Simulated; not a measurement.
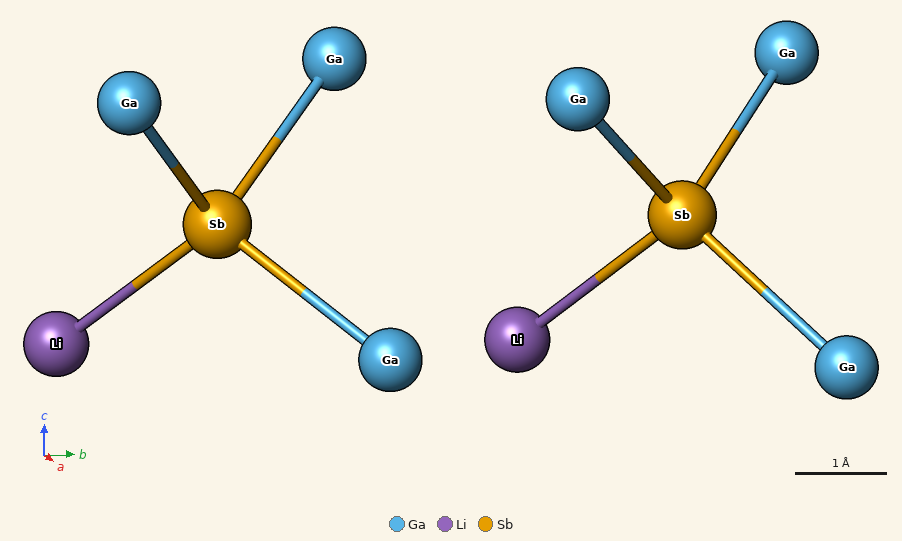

Two geometries of a defect cell of composition Ga31LiSb32 (cell charge +1), drawn at one scale. One is the start of a relaxation, the other its converged end. A ball-and-stick model of the atoms within 4.2 Å of the atom that moves most (axes of the cell of the calculation (origin shifted)), seen slightly off an axis.

All numbers below come from DFT, PBEsol, PAW, plane waves. Settings: plane-wave cutoff 420 eV; k-point mesh 1 × 1 × 1; mesh shifted by (0.25, 0.25, 0.25); collinear spin; atoms relaxed in a fixed cell; force threshold 0.03 eV/Å; at most 80 steps.

### Which geometry has the lower energy?

The left one is the relaxed one. The largest move is that of a Sb atom, 0.22 Å along [−1 −1 −1]. Largest moves by element: Sb 0.22 Å, Li 0.15 Å, Ga 0.12 Å. The lattice vectors keep their values. Some distances before and after: Li–Sb 2.658 → 2.585 Å, Ga–Sb 2.665 → 2.636 Å, Ga–Sb 2.642 → 2.633 Å. Among the angles between lasting bonds that change: Ga–Sb–Li 108.9° → 114.3°, Ga–Sb–Ga 109.7° → 104.3°, Ga–Sb–Ga 108.8° → 104.2°. The energy falls by 0.343 eV per cell of the calculation in 4 geometry steps. The largest force component goes from 0.65 to 0.012 eV/Å. The run took 19 s on 1 × NVIDIA GB300 Max-Q with 8 threads of Arm Neoverse-V2, peak memory 2.6 GiB.

Limits of the set-up: the cell is charged, on a uniform background, and energies carry no finite-size correction.
